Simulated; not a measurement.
Run report: SiH$_{5}$ClO, molecular dynamics (part 1 of 3)

System: SiH$_{5}$ClO.
Method: RKS PBE-D4/cc-pVDZ.

It belongs to a series of runs on one base structure; here: dynamics from the highest image of the converged band. Figures and captions count atoms from 1; the log counts them from 0 in places.

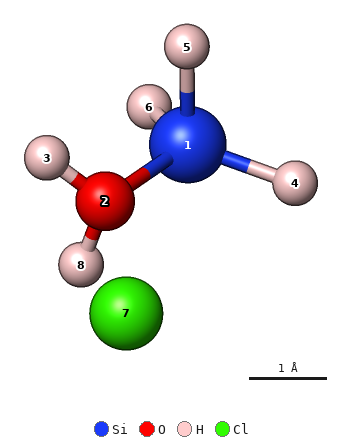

Fig. 1: The input geometry (ball-and-stick view, seen at a tilt; atoms are numbered from 1 in the order of the input). Bond lengths as drawn: H–O 0.98 to 1.04 Å, H–Si 1.50 to 1.53 Å and O–Si 1.98 Å.

## Results in brief

```tsv
quantity	value
outcome	finished
mean temperature over the second half	815 K
trajectory	200 steps, 100 fs
ensemble	nve
temperature in the input	300.0 K
time step	0.5 fs
potential energy (last step)	−22517.9302 eV
mean-field energy (last step)	−22517.8084 eV
largest force (length of the vector) (last step)	1.857 eV/Å
hardware	1 thread of Arm Neoverse V1, 24 GiB of memory available, shared host
wall time	6.2 min
peak memory	0.11 GiB
```

## Notes

So short a trajectory is not equilibrated.

## Input
```yaml
crystal:
  periodic: [false, false, false]
  atoms:
    - { symbol: Si, position_ang: [0.094965, -0.197249, -0.055239] }
    - { symbol: O, position_ang: [0.107941, -0.050271, 1.920122] }
    - { symbol: H, position_ang: [-0.793099, -0.00772, 2.308889] }
    - { symbol: H, position_ang: [1.365493, 0.361011, -0.616148] }
    - { symbol: H, position_ang: [-0.863605, 0.994052, 0.013059] }
    - { symbol: H, position_ang: [-0.692514, -1.174976, -0.883629] }
    - { symbol: Cl, position_ang: [1.285163, -2.169992, 0.816604] }
    - { symbol: H, position_ang: [0.529754, -0.985454, 2.071145] }
basis:
  gaussian: { orbitals: cc-pVDZ }
hamiltonian:
  xc: pbe
  dispersion: d4
md:
  timestep: 0.5
  n_steps: 200
  ensemble: nve
  temperature: 300.0
  initial_velocities: maxwell_boltzmann
  seed: 5917
```

Command:
```bash
dft run input.yaml --threads 1 --pin off --max-ram 2048MiB --backend cpu --events-out ev --progress --plain --runs-dir out
```

## Log
```
Engine: dft, aarch64-unknown-linux-gnu
Functional definition: PBE
  parameter kappa = 0.804
  parameter beta = 0.06672455060314922
  exchange = pbe_x(kappa = kappa, mu = beta*pi^2/3)
  correlation = pbe_c(beta = beta)
927 factors; their error is unknown
mean field evaluation 1: about -22513.9385 eV, gradient 4.3e1 eV
mean field evaluation 2: about -22505.2237 eV, gradient 8.2e1 eV
mean field evaluation 4: about -22517.3485 eV, gradient 4.0e0 eV
mean field evaluation 8: about -22517.3967 eV, gradient 4.3e-2 eV
mean field evaluation 16: about -22517.3571 eV, gradient 2.0e-5 eV
mean field -22517.35714815 eV, -827.4976123816 hartree, gradient 2.0e-5 eV, S^2 0.000000; 0 other end points of the search recorded, 0 dependent functions left out
the calculation of the forces begins
reference -22517.35717944 eV, -827.4976135315 hartree; 22, 22 occupied and 53, 53 virtual orbitals, 927 factors
md step     0: t =     0.00 fs  T =   300.0 K  F+E_penalty+E_count = -22517.49705937 eV  E_kin = 0.232668 eV  conserved = -22517.26439137 eV  (24 SCF iters)
these checks for a lower state are left out or cut short: starts, cluster_reference, orbital_swaps, neighbouring_geometries, increment
927 factors; their error is unknown
mean field -22517.34971185 eV, -827.4973391027 hartree, gradient 1.2e-5 eV, S^2 0.000000; 0 other end points of the search recorded, 0 dependent functions left out
the calculation of the forces begins
reference -22517.34974309 eV, -827.4973402508 hartree; 22, 22 occupied and 53, 53 virtual orbitals, 927 factors
md step     1: t =     0.50 fs  T =   290.4 K  F+E_penalty+E_count = -22517.48955440 eV  E_kin = 0.225258 eV  conserved = -22517.26429608 eV  (27 SCF iters)
[... from here on the SCF iterations and repeated set-up lines of each step are left out, up to the last step ...]
md step     2: t =     1.00 fs  T =   265.1 K  F+E_penalty+E_count = -22517.46941027 eV  E_kin = 0.205606 eV  conserved = -22517.26380412 eV  (28 SCF iters)
md step     3: t =     1.50 fs  T =   233.9 K  F+E_penalty+E_count = -22517.44455801 eV  E_kin = 0.181434 eV  conserved = -22517.26312433 eV  (27 SCF iters)
md step     4: t =     2.00 fs  T =   210.0 K  F+E_penalty+E_count = -22517.42551753 eV  E_kin = 0.162850 eV  conserved = -22517.26266747 eV  (27 SCF iters)
md step     5: t =     2.50 fs  T =   201.8 K  F+E_penalty+E_count = -22517.41925616 eV  E_kin = 0.156523 eV  conserved = -22517.26273364 eV  (27 SCF iters)
md step     6: t =     3.00 fs  T =   208.3 K  F+E_penalty+E_count = -22517.42481673 eV  E_kin = 0.161584 eV  conserved = -22517.26323228 eV  (28 SCF iters)
md step     7: t =     3.50 fs  T =   220.3 K  F+E_penalty+E_count = -22517.43460989 eV  E_kin = 0.170828 eV  conserved = -22517.26378222 eV  (28 SCF iters)
md step     8: t =     4.00 fs  T =   226.9 K  F+E_penalty+E_count = -22517.44000112 eV  E_kin = 0.175944 eV  conserved = -22517.26405744 eV  (28 SCF iters)
md step     9: t =     4.50 fs  T =   222.2 K  F+E_penalty+E_count = -22517.43629882 eV  E_kin = 0.172313 eV  conserved = -22517.26398608 eV  (28 SCF iters)
md step    10: t =     5.00 fs  T =   206.8 K  F+E_penalty+E_count = -22517.42410849 eV  E_kin = 0.160418 eV  conserved = -22517.26369012 eV  (29 SCF iters)
md step    11: t =     5.50 fs  T =   186.1 K  F+E_penalty+E_count = -22517.40768201 eV  E_kin = 0.144343 eV  conserved = -22517.26333853 eV  (28 SCF iters)
md step    12: t =     6.00 fs  T =   166.7 K  F+E_penalty+E_count = -22517.39235349 eV  E_kin = 0.129295 eV  conserved = -22517.26305885 eV  (28 SCF iters)
md step    13: t =     6.50 fs  T =   154.2 K  F+E_penalty+E_count = -22517.38247992 eV  E_kin = 0.119560 eV  conserved = -22517.26291956 eV  (28 SCF iters)
md step    14: t =     7.00 fs  T =   151.3 K  F+E_penalty+E_count = -22517.38025966 eV  E_kin = 0.117314 eV  conserved = -22517.26294581 eV  (28 SCF iters)
md step    15: t =     7.50 fs  T =   157.5 K  F+E_penalty+E_count = -22517.38526900 eV  E_kin = 0.122135 eV  conserved = -22517.26313374 eV  (28 SCF iters)
md step    16: t =     8.00 fs  T =   169.0 K  F+E_penalty+E_count = -22517.39452997 eV  E_kin = 0.131081 eV  conserved = -22517.26344936 eV  (28 SCF iters)
md step    17: t =     8.50 fs  T =   179.6 K  F+E_penalty+E_count = -22517.40312034 eV  E_kin = 0.139306 eV  conserved = -22517.26381421 eV  (25 SCF iters)
md step    18: t =     9.00 fs  T =   182.3 K  F+E_penalty+E_count = -22517.40551259 eV  E_kin = 0.141420 eV  conserved = -22517.26409244 eV  (28 SCF iters)
md step    19: t =     9.50 fs  T =   172.3 K  F+E_penalty+E_count = -22517.39775433 eV  E_kin = 0.133639 eV  conserved = -22517.26411516 eV  (28 SCF iters)
md step    20: t =    10.00 fs  T =   149.9 K  F+E_penalty+E_count = -22517.38001489 eV  E_kin = 0.116240 eV  conserved = -22517.26377537 eV  (28 SCF iters)
md step    21: t =    10.50 fs  T =   122.3 K  F+E_penalty+E_count = -22517.35799211 eV  E_kin = 0.094820 eV  conserved = -22517.26317196 eV  (27 SCF iters)
md step    22: t =    11.00 fs  T =   101.2 K  F+E_penalty+E_count = -22517.34115839 eV  E_kin = 0.078510 eV  conserved = -22517.26264844 eV  (27 SCF iters)
md step    23: t =    11.50 fs  T =    96.6 K  F+E_penalty+E_count = -22517.33752641 eV  E_kin = 0.074953 eV  conserved = -22517.26257342 eV  (26 SCF iters)
md step    24: t =    12.00 fs  T =   109.9 K  F+E_penalty+E_count = -22517.34824806 eV  E_kin = 0.085242 eV  conserved = -22517.26300572 eV  (27 SCF iters)
md step    25: t =    12.50 fs  T =   133.0 K  F+E_penalty+E_count = -22517.36677850 eV  E_kin = 0.103149 eV  conserved = -22517.26362958 eV  (26 SCF iters)
md step    26: t =    13.00 fs  T =   154.0 K  F+E_penalty+E_count = -22517.38348554 eV  E_kin = 0.119437 eV  conserved = -22517.26404893 eV  (26 SCF iters)
md step    27: t =    13.50 fs  T =   164.4 K  F+E_penalty+E_count = -22517.39158121 eV  E_kin = 0.127495 eV  conserved = -22517.26408580 eV  (26 SCF iters)
md step    28: t =    14.00 fs  T =   162.7 K  F+E_penalty+E_count = -22517.39001678 eV  E_kin = 0.126200 eV  conserved = -22517.26381645 eV  (26 SCF iters)
md step    29: t =    14.50 fs  T =   153.6 K  F+E_penalty+E_count = -22517.38256396 eV  E_kin = 0.119131 eV  conserved = -22517.26343277 eV  (26 SCF iters)
md step    30: t =    15.00 fs  T =   144.2 K  F+E_penalty+E_count = -22517.37497537 eV  E_kin = 0.111866 eV  conserved = -22517.26310943 eV  (26 SCF iters)
md step    31: t =    15.50 fs  T =   140.9 K  F+E_penalty+E_count = -22517.37224654 eV  E_kin = 0.109300 eV  conserved = -22517.26294661 eV  (27 SCF iters)
md step    32: t =    16.00 fs  T =   147.0 K  F+E_penalty+E_count = -22517.37694855 eV  E_kin = 0.113976 eV  conserved = -22517.26297266 eV  (26 SCF iters)
md step    33: t =    16.50 fs  T =   161.9 K  F+E_penalty+E_count = -22517.38869197 eV  E_kin = 0.125525 eV  conserved = -22517.26316725 eV  (27 SCF iters)
md step    34: t =    17.00 fs  T =   181.7 K  F+E_penalty+E_count = -22517.40441364 eV  E_kin = 0.140934 eV  conserved = -22517.26347974 eV  (27 SCF iters)
md step    35: t =    17.50 fs  T =   200.4 K  F+E_penalty+E_count = -22517.41922214 eV  E_kin = 0.155393 eV  conserved = -22517.26382921 eV  (27 SCF iters)
md step    36: t =    18.00 fs  T =   211.0 K  F+E_penalty+E_count = -22517.42777240 eV  E_kin = 0.163678 eV  conserved = -22517.26409411 eV  (25 SCF iters)
md step    37: t =    18.50 fs  T =   209.0 K  F+E_penalty+E_count = -22517.42624698 eV  E_kin = 0.162123 eV  conserved = -22517.26412352 eV  (27 SCF iters)
md step    38: t =    19.00 fs  T =   194.5 K  F+E_penalty+E_count = -22517.41466239 eV  E_kin = 0.150852 eV  conserved = -22517.26380994 eV  (27 SCF iters)
md step    39: t =    19.50 fs  T =   174.2 K  F+E_penalty+E_count = -22517.39832045 eV  E_kin = 0.135101 eV  conserved = -22517.26321983 eV  (27 SCF iters)
md step    40: t =    20.00 fs  T =   159.7 K  F+E_penalty+E_count = -22517.38653418 eV  E_kin = 0.123875 eV  conserved = -22517.26265952 eV  (27 SCF iters)
md step    41: t =    20.50 fs  T =   161.7 K  F+E_penalty+E_count = -22517.38788761 eV  E_kin = 0.125375 eV  conserved = -22517.26251289 eV  (26 SCF iters)
md step    42: t =    21.00 fs  T =   182.6 K  F+E_penalty+E_count = -22517.40457034 eV  E_kin = 0.141656 eV  conserved = -22517.26291453 eV  (26 SCF iters)
md step    43: t =    21.50 fs  T =   215.1 K  F+E_penalty+E_count = -22517.43044646 eV  E_kin = 0.166835 eV  conserved = -22517.26361127 eV  (26 SCF iters)
md step    44: t =    22.00 fs  T =   245.7 K  F+E_penalty+E_count = -22517.45477494 eV  E_kin = 0.190587 eV  conserved = -22517.26418774 eV  (26 SCF iters)
md step    45: t =    22.50 fs  T =   263.1 K  F+E_penalty+E_count = -22517.46842420 eV  E_kin = 0.204044 eV  conserved = -22517.26438053 eV  (26 SCF iters)
md step    46: t =    23.00 fs  T =   262.8 K  F+E_penalty+E_count = -22517.46802491 eV  E_kin = 0.203845 eV  conserved = -22517.26418014 eV  (26 SCF iters)
md step    47: t =    23.50 fs  T =   248.3 K  F+E_penalty+E_count = -22517.45634569 eV  E_kin = 0.192604 eV  conserved = -22517.26374128 eV  (26 SCF iters)
md step    48: t =    24.00 fs  T =   227.9 K  F+E_penalty+E_count = -22517.44002725 eV  E_kin = 0.176763 eV  conserved = -22517.26326383 eV  (26 SCF iters)
md step    49: t =    24.50 fs  T =   210.9 K  F+E_penalty+E_count = -22517.42646134 eV  E_kin = 0.163542 eV  conserved = -22517.26291929 eV  (26 SCF iters)
md step    50: t =    25.00 fs  T =   204.0 K  F+E_penalty+E_count = -22517.42104236 eV  E_kin = 0.158230 eV  conserved = -22517.26281207 eV  (26 SCF iters)
md step    51: t =    25.50 fs  T =   209.5 K  F+E_penalty+E_count = -22517.42547154 eV  E_kin = 0.162510 eV  conserved = -22517.26296144 eV  (26 SCF iters)
md step    52: t =    26.00 fs  T =   224.5 K  F+E_penalty+E_count = -22517.43742331 eV  E_kin = 0.174117 eV  conserved = -22517.26330663 eV  (26 SCF iters)
md step    53: t =    26.50 fs  T =   242.1 K  F+E_penalty+E_count = -22517.45151213 eV  E_kin = 0.187784 eV  conserved = -22517.26372835 eV  (25 SCF iters)
md step    54: t =    27.00 fs  T =   254.2 K  F+E_penalty+E_count = -22517.46122492 eV  E_kin = 0.197153 eV  conserved = -22517.26407218 eV  (25 SCF iters)
md step    55: t =    27.50 fs  T =   254.3 K  F+E_penalty+E_count = -22517.46141918 eV  E_kin = 0.197245 eV  conserved = -22517.26417373 eV  (24 SCF iters)
md step    56: t =    28.00 fs  T =   241.1 K  F+E_penalty+E_count = -22517.45088466 eV  E_kin = 0.186965 eV  conserved = -22517.26391997 eV  (25 SCF iters)
md step    57: t =    28.50 fs  T =   219.9 K  F+E_penalty+E_count = -22517.43393695 eV  E_kin = 0.170577 eV  conserved = -22517.26335947 eV  (25 SCF iters)
md step    58: t =    29.00 fs  T =   202.0 K  F+E_penalty+E_count = -22517.41943004 eV  E_kin = 0.156657 eV  conserved = -22517.26277323 eV  (25 SCF iters)
md step    59: t =    29.50 fs  T =   198.3 K  F+E_penalty+E_count = -22517.41636569 eV  E_kin = 0.153820 eV  conserved = -22517.26254604 eV  (24 SCF iters)
md step    60: t =    30.00 fs  T =   213.1 K  F+E_penalty+E_count = -22517.42816784 eV  E_kin = 0.165308 eV  conserved = -22517.26285977 eV  (24 SCF iters)
md step    61: t =    30.50 fs  T =   240.5 K  F+E_penalty+E_count = -22517.45003591 eV  E_kin = 0.186516 eV  conserved = -22517.26351982 eV  (24 SCF iters)
md step    62: t =    31.00 fs  T =   267.8 K  F+E_penalty+E_count = -22517.47180628 eV  E_kin = 0.207678 eV  conserved = -22517.26412783 eV  (24 SCF iters)
md step    63: t =    31.50 fs  T =   283.0 K  F+E_penalty+E_count = -22517.48390051 eV  E_kin = 0.219510 eV  conserved = -22517.26439007 eV  (24 SCF iters)
md step    64: t =    32.00 fs  T =   280.7 K  F+E_penalty+E_count = -22517.48191653 eV  E_kin = 0.217666 eV  conserved = -22517.26425048 eV  (24 SCF iters)
md step    65: t =    32.50 fs  T =   262.9 K  F+E_penalty+E_count = -22517.46771852 eV  E_kin = 0.203891 eV  conserved = -22517.26382736 eV  (24 SCF iters)
md step    66: t =    33.00 fs  T =   237.8 K  F+E_penalty+E_count = -22517.44774196 eV  E_kin = 0.184435 eV  conserved = -22517.26330719 eV  (24 SCF iters)
md step    67: t =    33.50 fs  T =   215.6 K  F+E_penalty+E_count = -22517.43007802 eV  E_kin = 0.167201 eV  conserved = -22517.26287717 eV  (25 SCF iters)
md step    68: t =    34.00 fs  T =   204.7 K  F+E_penalty+E_count = -22517.42147145 eV  E_kin = 0.158790 eV  conserved = -22517.26268178 eV  (25 SCF iters)
md step    69: t =    34.50 fs  T =   209.2 K  F+E_penalty+E_count = -22517.42499987 eV  E_kin = 0.162216 eV  conserved = -22517.26278431 eV  (25 SCF iters)
md step    70: t =    35.00 fs  T =   226.8 K  F+E_penalty+E_count = -22517.43907098 eV  E_kin = 0.175927 eV  conserved = -22517.26314445 eV  (24 SCF iters)
md step    71: t =    35.50 fs  T =   250.7 K  F+E_penalty+E_count = -22517.45807027 eV  E_kin = 0.194438 eV  conserved = -22517.26363207 eV  (24 SCF iters)
md step    72: t =    36.00 fs  T =   271.3 K  F+E_penalty+E_count = -22517.47445284 eV  E_kin = 0.210390 eV  conserved = -22517.26406333 eV  (24 SCF iters)
md step    73: t =    36.50 fs  T =   280.4 K  F+E_penalty+E_count = -22517.48169365 eV  E_kin = 0.217449 eV  conserved = -22517.26424445 eV  (24 SCF iters)
md step    74: t =    37.00 fs  T =   275.0 K  F+E_penalty+E_count = -22517.47732792 eV  E_kin = 0.213289 eV  conserved = -22517.26403883 eV  (24 SCF iters)
md step    75: t =    37.50 fs  T =   259.7 K  F+E_penalty+E_count = -22517.46493032 eV  E_kin = 0.201451 eV  conserved = -22517.26347937 eV  (25 SCF iters)
md step    76: t =    38.00 fs  T =   245.7 K  F+E_penalty+E_count = -22517.45336831 eV  E_kin = 0.190521 eV  conserved = -22517.26284694 eV  (25 SCF iters)
md step    77: t =    38.50 fs  T =   244.8 K  F+E_penalty+E_count = -22517.45237446 eV  E_kin = 0.189820 eV  conserved = -22517.26255422 eV  (25 SCF iters)
md step    78: t =    39.00 fs  T =   262.5 K  F+E_penalty+E_count = -22517.46637977 eV  E_kin = 0.203555 eV  conserved = -22517.26282427 eV  (25 SCF iters)
md step    79: t =    39.50 fs  T =   293.7 K  F+E_penalty+E_count = -22517.49125349 eV  E_kin = 0.227772 eV  conserved = -22517.26348144 eV  (25 SCF iters)
md step    80: t =    40.00 fs  T =   325.9 K  F+E_penalty+E_count = -22517.51687551 eV  E_kin = 0.252764 eV  conserved = -22517.26411127 eV  (25 SCF iters)
md step    81: t =    40.50 fs  T =   346.7 K  F+E_penalty+E_count = -22517.53330918 eV  E_kin = 0.268918 eV  conserved = -22517.26439164 eV  (25 SCF iters)
md step    82: t =    41.00 fs  T =   350.2 K  F+E_penalty+E_count = -22517.53582248 eV  E_kin = 0.271572 eV  conserved = -22517.26425043 eV  (25 SCF iters)
md step    83: t =    41.50 fs  T =   338.4 K  F+E_penalty+E_count = -22517.52624260 eV  E_kin = 0.262435 eV  conserved = -22517.26380726 eV  (25 SCF iters)
md step    84: t =    42.00 fs  T =   319.8 K  F+E_penalty+E_count = -22517.51125975 eV  E_kin = 0.247999 eV  conserved = -22517.26326080 eV  (25 SCF iters)
md step    85: t =    42.50 fs  T =   305.0 K  F+E_penalty+E_count = -22517.49933114 eV  E_kin = 0.236517 eV  conserved = -22517.26281374 eV  (25 SCF iters)
md step    86: t =    43.00 fs  T =   302.8 K  F+E_penalty+E_count = -22517.49743706 eV  E_kin = 0.234814 eV  conserved = -22517.26262350 eV  (25 SCF iters)
md step    87: t =    43.50 fs  T =   316.9 K  F+E_penalty+E_count = -22517.50856290 eV  E_kin = 0.245807 eV  conserved = -22517.26275607 eV  (25 SCF iters)
md step    88: t =    44.00 fs  T =   344.9 K  F+E_penalty+E_count = -22517.53064976 eV  E_kin = 0.267488 eV  conserved = -22517.26316199 eV  (24 SCF iters)
md step    89: t =    44.50 fs  T =   378.7 K  F+E_penalty+E_count = -22517.55737926 eV  E_kin = 0.293685 eV  conserved = -22517.26369455 eV  (24 SCF iters)
md step    90: t =    45.00 fs  T =   407.9 K  F+E_penalty+E_count = -22517.58051553 eV  E_kin = 0.316360 eV  conserved = -22517.26415535 eV  (24 SCF iters)
md step    91: t =    45.50 fs  T =   423.9 K  F+E_penalty+E_count = -22517.59308073 eV  E_kin = 0.328737 eV  conserved = -22517.26434419 eV  (24 SCF iters)
md step    92: t =    46.00 fs  T =   423.4 K  F+E_penalty+E_count = -22517.59249783 eV  E_kin = 0.328371 eV  conserved = -22517.26412706 eV  (24 SCF iters)
md step    93: t =    46.50 fs  T =   411.3 K  F+E_penalty+E_count = -22517.58253656 eV  E_kin = 0.318993 eV  conserved = -22517.26354387 eV  (24 SCF iters)
md step    94: t =    47.00 fs  T =   399.2 K  F+E_penalty+E_count = -22517.57245681 eV  E_kin = 0.309574 eV  conserved = -22517.26288311 eV  (24 SCF iters)
md step    95: t =    47.50 fs  T =   399.6 K  F+E_penalty+E_count = -22517.57246196 eV  E_kin = 0.309899 eV  conserved = -22517.26256276 eV  (25 SCF iters)
md step    96: t =    48.00 fs  T =   418.6 K  F+E_penalty+E_count = -22517.58743998 eV  E_kin = 0.324630 eV  conserved = -22517.26281042 eV  (25 SCF iters)
md step    97: t =    48.50 fs  T =   451.5 K  F+E_penalty+E_count = -22517.61362304 eV  E_kin = 0.350167 eV  conserved = -22517.26345577 eV  (25 SCF iters)
md step    98: t =    49.00 fs  T =   486.1 K  F+E_penalty+E_count = -22517.64108308 eV  E_kin = 0.376996 eV  conserved = -22517.26408706 eV  (25 SCF iters, 3 dispersion substeps)
md step    99: t =    49.50 fs  T =   509.9 K  F+E_penalty+E_count = -22517.65987223 eV  E_kin = 0.395493 eV  conserved = -22517.26437878 eV  (24 SCF iters, 3 dispersion substeps)
md step   100: t =    50.00 fs  T =   516.8 K  F+E_penalty+E_count = -22517.66509462 eV  E_kin = 0.400843 eV  conserved = -22517.26425157 eV  (24 SCF iters, 3 dispersion substeps)
md step   101: t =    50.50 fs  T =   508.7 K  F+E_penalty+E_count = -22517.65836663 eV  E_kin = 0.394547 eV  conserved = -22517.26381927 eV  (24 SCF iters, 3 dispersion substeps)
md step   102: t =    51.00 fs  T =   493.7 K  F+E_penalty+E_count = -22517.64620610 eV  E_kin = 0.382926 eV  conserved = -22517.26327969 eV  (24 SCF iters, 3 dispersion substeps)
md step   103: t =    51.50 fs  T =   482.4 K  F+E_penalty+E_count = -22517.63694573 eV  E_kin = 0.374106 eV  conserved = -22517.26283930 eV  (24 SCF iters, 3 dispersion substeps)
md step   104: t =    52.00 fs  T =   483.2 K  F+E_penalty+E_count = -22517.63743589 eV  E_kin = 0.374777 eV  conserved = -22517.26265859 eV  (25 SCF iters, 3 dispersion substeps)
md step   105: t =    52.50 fs  T =   499.9 K  F+E_penalty+E_count = -22517.65048678 eV  E_kin = 0.387685 eV  conserved = -22517.26280173 eV  (24 SCF iters, 3 dispersion substeps)
md step   106: t =    53.00 fs  T =   529.5 K  F+E_penalty+E_count = -22517.67385246 eV  E_kin = 0.410639 eV  conserved = -22517.26321369 eV  (24 SCF iters, 3 dispersion substeps)
md step   107: t =    53.50 fs  T =   563.9 K  F+E_penalty+E_count = -22517.70110193 eV  E_kin = 0.437358 eV  conserved = -22517.26374415 eV  (24 SCF iters, 3 dispersion substeps)
```
